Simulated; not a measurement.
# BC5: what a guessed cell relaxes into, part 4 of 4

Aim: relax a trial structure of BC5 and see where it ends.

DFT PBE, scalar-relativistic, plane waves, PAW. The steps go on from the part before.

## Step 7: Final relaxation

The end of the coarse run is made exact in the group found at a tolerance of 0.06 Å and reduced to its primitive cell.

The input, input.yaml:

```yaml
crystal:
  lattice:
    - [0.0, 2.9398946673, 2.9398946673]
    - [2.9398946673, 0.0, 2.9398946673]
    - [2.9398946673, 2.9398946673, 0.0]
  atoms:
    - { symbol: B, position: [0.0, 0.0, 0.0] }
    - { symbol: C, position: [0.75, 0.75, 0.75] }
    - { symbol: C, position: [0.3449064393, 0.9652806822, 0.3449064393] }
    - { symbol: C, position: [0.3449064393, 0.3449064393, 0.9652806822] }
    - { symbol: C, position: [0.3449064393, 0.3449064393, 0.3449064393] }
    - { symbol: C, position: [0.9652806822, 0.3449064393, 0.3449064393] }
basis:
  ecutwfc: 420
kpoints:
  mp_grid: { grid: [12, 12, 12] }
hamiltonian:
  xc: pbe
scf:
  occupations: { method: gaussian, width: 0.1 }
output:
  forces: true
  stress: true
  eigenvalues: true
  write_density: true
  write_potential: true
  elf: true
  volumetric_format: npy
relax:
  adjacent_minimum: "off"
  f_tol: 0.01
  max_steps: 80
  cell: { stress_tol: 0.05 }
```

On the command line:

```console
dft run input.yaml --threads 1 --pin off --max-ram 2560MiB --backend cpu --events-out ev --progress --plain --runs-dir out
```

The log of the run:

```text
Warning: RAYON_NUM_THREADS=1 ignored (pool sized by the plan → 1); use --threads N
Engine: dft, aarch64-unknown-linux-gnu
Pseudopotentials: kind: paw
Pseudopotential: B, paw, valence charge 3, recommended cutoff 420 eV (normal), B.paw
Pseudopotential: C, paw, valence charge 4, recommended cutoff 420 eV (normal), C.paw
Functional definition: PBE
  parameter kappa = 0.804
  parameter beta = 0.06672455060314922
  exchange = pbe_x(kappa = kappa, mu = beta*pi^2/3)
  correlation = pbe_c(beta = beta)
Crystal: 6 atoms, lattice volume = 50.819 Å³
Basis set: ecut = 420 eV, 965 PW (Γ), exchange–correlation on 60×60×60 points (8 copies of the dense FFT grid, shifted against one another)
Bands: 18, of which v1, the nominal top of the filled ones, is band 12 counted from 1 (11 counted from 0)
Symmetry: 24 space group operations
Space group: F-43m (ITA 216), of the structure as read, at distance tolerance 3.7e-5 Å
k-points: 72 of 1728 (time reversal used)
Non-local potential: B, projectors of the file, l = 0: 2, l = 1: 2, l = 2: 1
Non-local potential: C, projectors of the file, l = 0: 2, l = 1: 2, l = 2: 1
PAW form: soft (Blöchl's): semilocal exchange-correlation on the pseudo side does not see the compensation charge
PAW one-centre angular grid: B, 110 points (default); XC on 64 Gauss nodes
PAW one-centre angular grid: C, 110 points (default); XC on 64 Gauss nodes
Initial density: superposition of atomic densities (neutral atoms: chi_scale 0, normalization atom), corrected by the library's trained network
Initial wavefunctions: pseudopotential atomic-orbital guess
Functional: x = pbe(κ = 0.804, μ = 0.2195149727645171), c = pbe(β = 0.06672455060314922)
SCF iter   1: F=—  HF=-1387.117585 eV  |F-HF|=—  |Δ(HF+E_count)|=         —  Δρ=1.64e-2  dr2=2.41e-1  ethr=1.77e-3  ⟨swp⟩=5.3  Hψ=6088  notcnv=0
preconditioner: auto → Kerker (q_TF=auto, 2.391 Å⁻¹)  [metal: Δε(μ)=0.012 eV  Ē_g=9.284 eV  σ=0.100 eV  W_gap=0.06  n_scr=14 (ndim 8)  ℏωp=25.0 eV  f_vac=0.000  D(μ)=3.38/eV (n_scr^D=26)]
SCF iter   2: F=—  HF=-1387.100302 eV  |F-HF|=—  |Δ(HF+E_count)|=   1.73e-2  Δρ=9.26e-3  dr2=8.00e-2  ethr=1.05e-3  ⟨swp⟩=1.0  Hψ=1872  notcnv=0
SCF iter   3: F=—  HF=-1387.092000 eV  |F-HF|=—  |Δ(HF+E_count)|=   8.30e-3  Δρ=1.04e-3  dr2=4.06e-4  ethr=3.48e-4  ⟨swp⟩=1.1  Hψ=1248  notcnv=0
SCF iter   4: F=—  HF=-1387.091920 eV  |F-HF|=—  |Δ(HF+E_count)|=   7.95e-5  Δρ=2.39e-4  dr2=3.37e-5  ethr=1.76e-6  ⟨swp⟩=2.1  Hψ=1921  notcnv=0
SCF iter   5: F=—  HF=-1387.091918 eV  |F-HF|=—  |Δ(HF+E_count)|=   2.03e-6  Δρ=3.80e-5  dr2=1.02e-6  ethr=1.47e-7  ⟨swp⟩=2.1  Hψ=1997  notcnv=0
SCF iter   6: F=-1387.091918 eV  HF=-1387.091918 eV  |F-HF|=1.35e-8  |Δ(HF+E_count)|=   7.66e-8  Δρ=8.16e-6  dr2=3.88e-8  ethr=4.35e-10  ⟨swp⟩=10.7  Hψ=8350  notcnv=0
SCF 1 converged in 6 iterations: F = -1387.091918 eV  dr2 = 3.88e-8
relax step   1: F+E_penalty+E_count = -1387.09191818 eV  Δ(F+E_penalty+E_count) = +0.000e0 eV  max|allowed force component| = 4.227e-2 eV/Å  Δτ_max = 0.0000 Å  P = -0.057 GPa  Ω = 50.819 Å³  (6 SCF iters, dr2 threshold 1.00e-7 eV, accepted)
Crystal: 6 atoms, lattice volume = 50.646 Å³
Initial density: handed on by an earlier stage of this run
Initial wavefunctions: those handed on with the density
iter 1 solved again at ethr=4.62e-7 eV; its pass at ethr=3.10e-3 eV (dr2=1.06e-4 eV) is discarded
SCF iter   1: F=—  HF=-1387.092759 eV  |F-HF|=—  |Δ(HF+E_count)|=         —  Δρ=3.73e-4  dr2=1.12e-4  ethr=4.62e-7  ⟨swp⟩=1.2  Hψ=7084  notcnv=0
preconditioner: auto → Kerker (q_TF=auto, 2.392 Å⁻¹)  [metal: Δε(μ)=0.010 eV  Ē_g=9.219 eV  σ=0.100 eV  W_gap=0.06  n_scr=14 (ndim 8)  ℏωp=25.0 eV  f_vac=0.000  D(μ)=3.43/eV (n_scr^D=26)]
SCF iter   2: F=—  HF=-1387.092750 eV  |F-HF|=—  |Δ(HF+E_count)|=   9.52e-6  Δρ=2.18e-4  dr2=3.89e-5  ethr=4.62e-7  ⟨swp⟩=1.0  Hψ=1296  notcnv=0
iter 3 did not close the SCF: its close was put off for the readings that it lacked (scf_convergence_deferred on its scf_iter line)
SCF iter   3: F=-1387.092742 eV  HF=-1387.092742 eV  |F-HF|=3.77e-8  |Δ(HF+E_count)|=   8.08e-6  Δρ=1.42e-5  dr2=5.50e-8  ethr=1.69e-7  ⟨swp⟩=1.0  Hψ=1296  notcnv=0
iter 4 did not close the SCF: its close was put off for the readings that it lacked (scf_convergence_deferred on its scf_iter line)
SCF iter   4: F=-1387.092742 eV  HF=-1387.092742 eV  |F-HF|=1.41e-9  |Δ(HF+E_count)|=   4.06e-8  Δρ=4.09e-6  dr2=5.72e-9  ethr=2.39e-10  ⟨swp⟩=2.0  Hψ=2136  notcnv=0
iter 5 did not close the SCF: its close was put off for the readings that it lacked (scf_convergence_deferred on its scf_iter line)
SCF iter   5: F=-1387.092742 eV  HF=-1387.092742 eV  |F-HF|=1.82e-12  |Δ(HF+E_count)|=   3.82e-9  Δρ=6.28e-7  dr2=1.53e-10  ethr=2.49e-11  ⟨swp⟩=2.3  Hψ=2096  notcnv=0
SCF iter   6: F=-1387.092742 eV  HF=-1387.092742 eV  |F-HF|=2.73e-12  |Δ(HF+E_count)|=  2.77e-11  Δρ=1.15e-7  dr2=1.01e-11  ethr=1.00e-12  ⟨swp⟩=4.6  Hψ=5556  notcnv=0
SCF 2 converged in 6 iterations: F = -1387.092742 eV  dr2 = 1.01e-11
relax step   2: F+E_penalty+E_count = -1387.09274189 eV  Δ(F+E_penalty+E_count) = -8.237e-4 eV  max|allowed force component| = 3.364e-2 eV/Å  Δτ_max = 0.0015 Å  P = +0.160 GPa  Ω = 50.646 Å³  energy of the carried Pulay correction = +4.780e-4 eV  (6 SCF iters, dr2 threshold 1.12e-7 eV, accepted)
Crystal: 6 atoms, lattice volume = 50.584 Å³
iter 1 solved again at ethr=2.33e-6 eV; its pass at ethr=3.10e-3 eV (dr2=5.35e-4 eV) is discarded
SCF iter   1: F=—  HF=-1387.093190 eV  |F-HF|=—  |Δ(HF+E_count)|=         —  Δρ=7.73e-4  dr2=5.65e-4  ethr=2.33e-6  ⟨swp⟩=1.1  Hψ=6970  notcnv=0
preconditioner: auto → Kerker (q_TF=auto, 2.392 Å⁻¹)  [metal: Δε(μ)=0.005 eV  Ē_g=9.218 eV  σ=0.100 eV  W_gap=0.03  n_scr=14 (ndim 8)  ℏωp=25.0 eV  f_vac=0.000  D(μ)=3.43/eV (n_scr^D=26)]
SCF iter   2: F=—  HF=-1387.093133 eV  |F-HF|=—  |Δ(HF+E_count)|=   5.65e-5  Δρ=4.44e-4  dr2=1.92e-4  ethr=2.33e-6  ⟨swp⟩=1.0  Hψ=1296  notcnv=0
SCF iter   3: F=—  HF=-1387.093100 eV  |F-HF|=—  |Δ(HF+E_count)|=   3.28e-5  Δρ=3.55e-5  dr2=8.25e-7  ethr=8.33e-7  ⟨swp⟩=1.0  Hψ=1307  notcnv=0
SCF iter   4: F=—  HF=-1387.093096 eV  |F-HF|=—  |Δ(HF+E_count)|=   3.76e-6  Δρ=9.77e-6  dr2=4.04e-8  ethr=3.59e-9  ⟨swp⟩=2.2  Hψ=2091  notcnv=0
iter 5 did not close the SCF: its close was put off for the readings that it lacked (scf_convergence_deferred on its scf_iter line)
SCF iter   5: F=-1387.093096 eV  HF=-1387.093096 eV  |F-HF|=1.63e-10  |Δ(HF+E_count)|=   1.01e-8  Δρ=1.42e-6  dr2=8.17e-10  ethr=1.75e-10  ⟨swp⟩=2.5  Hψ=2118  notcnv=0
SCF iter   6: F=-1387.093096 eV  HF=-1387.093096 eV  |F-HF|=1.68e-11  |Δ(HF+E_count)|=  2.43e-10  Δρ=2.99e-7  dr2=7.33e-11  ethr=3.55e-12  ⟨swp⟩=4.0  Hψ=6001  notcnv=0
SCF 3 converged in 6 iterations: F = -1387.093096 eV  dr2 = 7.33e-11
relax step   3: F+E_penalty+E_count = -1387.09309639 eV  Δ(F+E_penalty+E_count) = -3.545e-4 eV  max|allowed force component| = 5.632e-3 eV/Å  Δτ_max = 0.0017 Å  P = +0.053 GPa  Ω = 50.584 Å³  energy of the carried Pulay correction = +6.495e-4 eV  (6 SCF iters, dr2 threshold 7.07e-8 eV, accepted)
Crystal: 6 atoms, lattice volume = 50.591 Å³
iter 1 solved again at ethr=8.39e-8 eV; its pass at ethr=3.10e-3 eV (dr2=1.93e-5 eV) is discarded
SCF iter   1: F=—  HF=-1387.093086 eV  |F-HF|=—  |Δ(HF+E_count)|=         —  Δρ=1.43e-4  dr2=2.01e-5  ethr=8.39e-8  ⟨swp⟩=1.0  Hψ=7000  notcnv=0
preconditioner: auto → Kerker (q_TF=auto, 2.392 Å⁻¹)  [metal: Δε(μ)=0.002 eV  Ē_g=9.219 eV  σ=0.100 eV  W_gap=0.01  n_scr=14 (ndim 8)  ℏωp=25.0 eV  f_vac=0.000  D(μ)=3.43/eV (n_scr^D=26)]
SCF iter   2: F=—  HF=-1387.093082 eV  |F-HF|=—  |Δ(HF+E_count)|=   4.28e-6  Δρ=8.15e-5  dr2=6.76e-6  ethr=8.39e-8  ⟨swp⟩=1.0  Hψ=1296  notcnv=0
SCF iter   3: F=—  HF=-1387.093081 eV  |F-HF|=—  |Δ(HF+E_count)|=   8.59e-7  Δρ=7.17e-6  dr2=3.83e-8  ethr=2.94e-8  ⟨swp⟩=1.4  Hψ=1541  notcnv=0
iter 4 did not close the SCF: its close was put off for the readings that it lacked (scf_convergence_deferred on its scf_iter line)
SCF iter   4: F=-1387.093081 eV  HF=-1387.093081 eV  |F-HF|=2.27e-12  |Δ(HF+E_count)|=  1.58e-10  Δρ=1.91e-6  dr2=1.40e-9  ethr=1.66e-10  ⟨swp⟩=2.3  Hψ=2144  notcnv=0
iter 5 did not close the SCF: its close was put off for the readings that it lacked (scf_convergence_deferred on its scf_iter line)
SCF iter   5: F=-1387.093081 eV  HF=-1387.093081 eV  |F-HF|=4.55e-12  |Δ(HF+E_count)|=  3.39e-10  Δρ=2.43e-7  dr2=4.00e-11  ethr=6.10e-12  ⟨swp⟩=2.2  Hψ=1906  notcnv=0
SCF iter   6: F=-1387.093081 eV  HF=-1387.093081 eV  |F-HF|=4.55e-13  |Δ(HF+E_count)|=  5.00e-12  Δρ=7.47e-8  dr2=2.50e-12  ethr=1.00e-12  ⟨swp⟩=4.0  Hψ=5311  notcnv=0
SCF 4 converged in 6 iterations: F = -1387.093081 eV  dr2 = 2.50e-12
relax step   4: F+E_penalty+E_count = -1387.09308127 eV  Δ(F+E_penalty+E_count) = +1.512e-5 eV  max|allowed force component| = 1.488e-5 eV/Å  Δτ_max = 0.0002 Å  P = -0.001 GPa  Ω = 50.591 Å³  energy of the carried Pulay correction = +6.293e-4 eV  (6 SCF iters, accepted)
Initial wavefunctions: pseudopotential atomic-orbital guess (no wavefunctions were taken with the density)
iter 1 solved again at ethr=4.77e-8 eV; its pass at ethr=3.10e-3 eV (dr2=1.10e-5 eV) is discarded
SCF iter   1: F=—  HF=-1387.092483 eV  |F-HF|=—  |Δ(HF+E_count)|=         —  Δρ=2.07e-5  dr2=3.71e-8  ethr=4.77e-8  ⟨swp⟩=3.2  Hψ=9687  notcnv=0
preconditioner: auto → Kerker (q_TF=auto, 2.392 Å⁻¹)  [metal: Δε(μ)=0.002 eV  Ē_g=9.220 eV  σ=0.100 eV  W_gap=0.01  n_scr=14 (ndim 8)  ℏωp=25.0 eV  f_vac=0.000  D(μ)=3.43/eV (n_scr^D=26)]
SCF iter   2: F=—  HF=-1387.092481 eV  |F-HF|=—  |Δ(HF+E_count)|=   1.37e-6  Δρ=1.12e-5  dr2=9.46e-9  ethr=1.61e-10  ⟨swp⟩=2.5  Hψ=2104  notcnv=0
SCF iter   3: F=—  HF=-1387.092481 eV  |F-HF|=—  |Δ(HF+E_count)|=   2.31e-8  Δρ=6.42e-7  dr2=6.28e-11  ethr=4.11e-11  ⟨swp⟩=2.0  Hψ=2088  notcnv=0
iter 4 did not close the SCF: its close was put off for the readings that it lacked (scf_convergence_deferred on its scf_iter line)
SCF iter   4: F=-1387.092481 eV  HF=-1387.092481 eV  |F-HF|=2.27e-13  |Δ(HF+E_count)|=  8.19e-11  Δρ=1.12e-7  dr2=3.39e-12  ethr=1.00e-12  ⟨swp⟩=1.4  Hψ=1581  notcnv=0
iter 5 did not close the SCF: its close was put off for the readings that it lacked (scf_convergence_deferred on its scf_iter line)
SCF iter   5: F=-1387.092481 eV  HF=-1387.092481 eV  |F-HF|=0.00e0  |Δ(HF+E_count)|=  9.09e-13  Δρ=2.56e-8  dr2=3.06e-13  ethr=1.00e-12  ⟨swp⟩=1.0  Hψ=1296  notcnv=0
iter 6 did not close the SCF: its close was put off for the readings that it lacked (scf_convergence_deferred on its scf_iter line)
SCF iter   6: F=-1387.092481 eV  HF=-1387.092481 eV  |F-HF|=4.55e-13  |Δ(HF+E_count)|=  2.27e-13  Δρ=5.55e-9  dr2=1.98e-14  ethr=1.00e-12  ⟨swp⟩=1.0  Hψ=1296  notcnv=0
iter 7 did not close the SCF: its close was put off for the readings that it lacked (scf_convergence_deferred on its scf_iter line)
SCF iter   7: F=-1387.092481 eV  HF=-1387.092481 eV  |F-HF|=0.00e0  |Δ(HF+E_count)|=  2.27e-13  Δρ=2.62e-9  dr2=2.57e-15  ethr=1.00e-12  ⟨swp⟩=1.0  Hψ=1296  notcnv=0
SCF iter   8: F=-1387.092481 eV  HF=-1387.092481 eV  |F-HF|=0.00e0  |Δ(HF+E_count)|=  4.55e-13  Δρ=2.51e-10  dr2=2.78e-17  ethr=1.00e-12  ⟨swp⟩=2.2  Hψ=3597  notcnv=0
SCF 5 converged in 8 iterations: F = -1387.092481 eV  dr2 = 2.78e-17
relax step   5: F+E_penalty+E_count = -1387.09248135 eV  Δ(F+E_penalty+E_count) = +5.999e-4 eV  max|allowed force component| = 7.612e-5 eV/Å  Δτ_max = 0.0000 Å  P = -0.018 GPa  Ω = 50.591 Å³  stress off target by 1.77e-2 GPa  SCF on the basis re-selected at this cell (its energy is not comparable with the rows above)  (8 SCF iters)
basis re-selected at this cell: Δ(F+E_penalty+E_count) = +5.999e-4 eV, ΔP = -0.017 GPa vs the last step (what re-selecting the basis moved, of the pressure what is left beyond the Pulay correction that the steps carried, after the strain that the cell walked since its last selection, with what the two solves' SCF thresholds leave and, on support functions, any second-order correction that the steps lacked; it is no measure of the basis error at this ecutwfc). This SCF's stress stands 1.77e-2 GPa from its target on what of the cell is left free (relax.cell.stress_tol is 5.00e-2 GPa) and its largest allowed force component is 7.61e-5 eV/Å (relax.f_tol is 1.00e-2 eV/Å): within both
SCF converged after 8 iterations
Free energy (F): -1387.092481 eV
Harris-Foulkes:  -1387.092481 eV  (|F-HF|=0.00e0)
Internal energy: -1387.075345 eV  (E = F + TS)
E sigma→0 (E₀):  -1387.083913 eV
Entropy (-TS):   -0.017136 eV (-2.856 meV/atom)
Fermi energy:    7.677548 eV
--- Per-component energies (eV) ---
  E_band       = 19.887051
  E_kinetic    = 442.995510
  E_local      = -454.999598  (includes V_loc(G=0)·N_el)
  E_nonlocal   = 156.650287
  E_hartree    = 111.064683
  E_xc         = -260.623812
  E_vxc        = -320.310417  (∫ρ·V_xc dr)
  E_paw        = -567.196572  (= ΣΔE_a)
  E_vpaw       = -26.578116  (= ΣTr[D̂ρ^β])
  E_aug_tail   = 0.000019  (compensation charges beyond the density's cutoff)
  E_ewald      = -814.965862
  E_smearing   = -0.017136  (= −TS)
  E_closure    = -0.000000  (closes the sum)
  Σ components = -1387.092481   (vs F -1387.092481, Δ=0.00e0)
--- Forces (eV/Å), atoms counted from 1 ---
  atom   1  B      0.00000000     0.00000000     0.00000000
  atom   2  C     -0.00000000    -0.00000000    -0.00000000
  atom   3  C      0.00007612    -0.00007612     0.00007612
  atom   4  C      0.00007612     0.00007612    -0.00007612
  atom   5  C     -0.00007612    -0.00007612    -0.00007612
  atom   6  C     -0.00007612     0.00007612     0.00007612
  max |Σ_I F_I| component: 8.57e-16 eV/Å
--- Stress (GPa, compression-positive) ---
       -0.017739      -0.000000       0.000000
       -0.000000      -0.017739       0.000000
        0.000000       0.000000      -0.017739
  P = ⅓ Tr σ = -0.0177 GPa (-0.177 kbar)
--- Band table (eV; the first three rows and the last of 72) ---
  k-point 0: bands = ["-12.8164", "-3.6533", "-1.0345", "-1.0345", "-1.0345", "3.1703", "4.2950", "4.2950", "4.2950", "5.4610", "5.4610", "5.9073", "6.6493", "6.6493", "6.6493", "12.4029", "12.4029", "12.4029"]
  k-point 1: bands = ["-12.7946", "-3.7820", "-1.0563", "-1.0563", "-0.9508", "2.9805", "4.1017", "4.3570", "4.3570", "5.1254", "5.1254", "6.2528", "6.9914", "7.1110", "7.1110", "12.2072", "12.3430", "12.3430"]
  k-point 2: bands = ["-12.7337", "-4.0999", "-1.1124", "-1.1124", "-0.7632", "2.4571", "4.0192", "4.1882", "4.1882", "5.0270", "5.0270", "6.8854", "7.8026", "7.9122", "7.9122", "11.7219", "12.1266", "12.1266"]
  k-point 71: bands = ["-12.3570", "-3.7923", "-3.4796", "-3.1785", "-0.0872", "2.3222", "3.4280", "4.5490", "6.1652", "6.7528", "7.2746", "7.6681", "8.0163", "9.3541", "9.8710", "11.1541", "11.8914", "11.9702"]
--- Relaxed structure (4 steps of the walk, 4 accepted, 1 SCFs on fresh bases) ---
  F+E_penalty+E_count = -1387.09248135 eV   max|allowed force component| = 7.612e-5 eV/Å   (the final SCF, on the basis selected at the relaxed cell)
  cell:  # Å, volume = 50.5914 Å³
    - [4.2992201527556606e-35, 2.9355019662998205, 2.9355019662998205]
    - [2.9355019662998205, 4.178205066974383e-33, 2.9355019662998205]
    - [2.9355019662998205, 2.9355019662998205, 2.4139325005842848e-33]
  atoms:
    - { symbol: B, position: [6.60747785958553e-20, -2.3049341370646247e-20, -1.5366227580430715e-20] }
    - { symbol: C, position: [0.7500000000000001, 0.7500000000000001, 0.7500000000000001] }
    - { symbol: C, position: [0.345238512937582, 0.9642844611872535, 0.345238512937582] }
    - { symbol: C, position: [0.345238512937582, 0.345238512937582, 0.9642844611872535] }
    - { symbol: C, position: [0.345238512937582, 0.345238512937582, 0.345238512937582] }
    - { symbol: C, position: [0.9642844611872535, 0.345238512937582, 0.345238512937582] }
```

Wall time 29 s (1 thread of Arm Neoverse V2, shared host); peak memory 0.36 GiB.

Relaxation path:

```
step  E - E(step 1) (eV/cell)  largest force component (eV/Å)  pressure (GPa)  volume (Å³)
   1                   0.0000                          0.0423           -0.06        50.82
   2                  -0.0008                          0.0336            0.16        50.65
   3                  -0.0012                          0.0056            0.05        50.58
   4                  -0.0012                          0.0000            0.00        50.59
   5                  -0.0006                          0.0001           -0.02        50.59
```

Step 1 is the start. Step 5 repeats the geometry before it on a plane-wave basis chosen anew for that cell, so its energy need not be comparable with the rows above.

Lengths and angles in the start's conventional setting:

|  | before | after | change |
| --- | --- | --- | --- |
| a (Å) | 5.880 | 5.871 | -0.1 % |
| b (Å) | 5.880 | 5.871 | -0.1 % |
| c (Å) | 5.880 | 5.871 | -0.1 % |
| volume (Å³/atom) | 8.47 | 8.43 | -0.4 % |
| shortest distance (Å) | 1.578 | 1.582 | +0.2 % |
| space group (0.01 Å) | F-43m | F-43m | same |

Forces and stress were held to the start's 24 operations: a distortion of lower symmetry was not tested.

Axes a, b and c in the maps are those of this run's conventional cell (a, b, c = 5.871, 5.871, 5.871 Å).

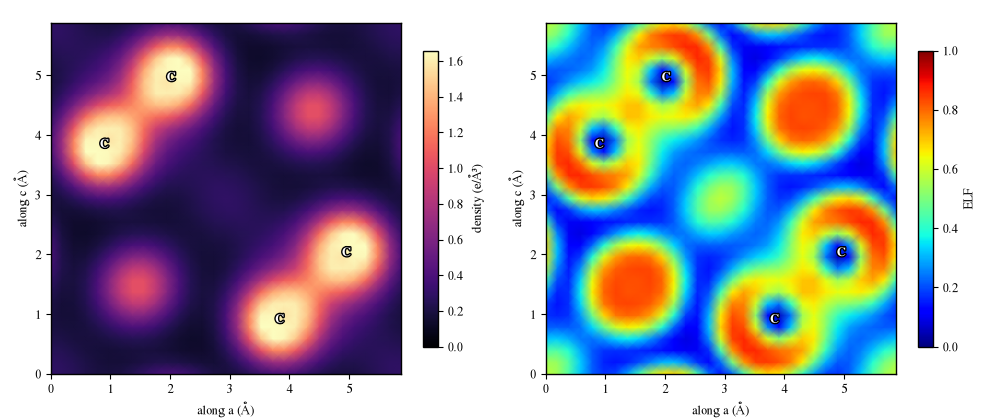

Density (left) and ELF (right) in a lattice plane of the grid's cell (edges 5.87 and 5.87 Å, at 0.155 of the third edge), which holds C. Only atoms in the plane are labelled. Both are smooth fields of the valence electrons: close to the nuclei they are not physical.

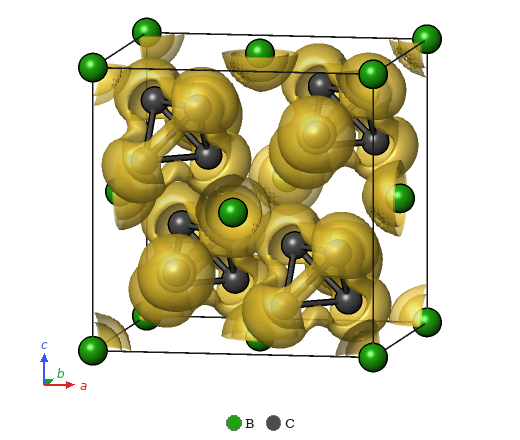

Surface of ELF = 0.74, drawn in one cell.

Maxima of ELF outside the ion cores: 0.90 in the shell around C, 0.7 Å from C; 0.80 in the shell around B, 0.7 Å from B; 0.79 beside C, off the lines to its neighbours, 0.7 Å from C.

## Step 8: Outcome

What follows sums up all 4 parts. Changes of volume or cell count from the first structure of part 1.

```
                              quantity                                                                      value
symmetry at the end (tolerance 0.05 Å)                                                space group F-43m (No. 216)
                     conventional cell  a = 5.871 Å, b = 5.871 Å, c = 5.871 Å, α = 90.00°, β = 90.00°, γ = 90.00°
                                volume                                                               8.43 Å³/atom
              energy over the elements                                                              +3.93 eV/atom
                       gap on the mesh                                                               none (metal)
```

What this shows: The space group F-43m (No. 216) is kept, and the volume per atom shrinks by 29.8 % from the first guess. The formation energy is positive, so the separate elements lie lower. No finished test with a distortion of lower symmetry is shown, so the end may be a saddle point. Other magnetic orders were not searched.
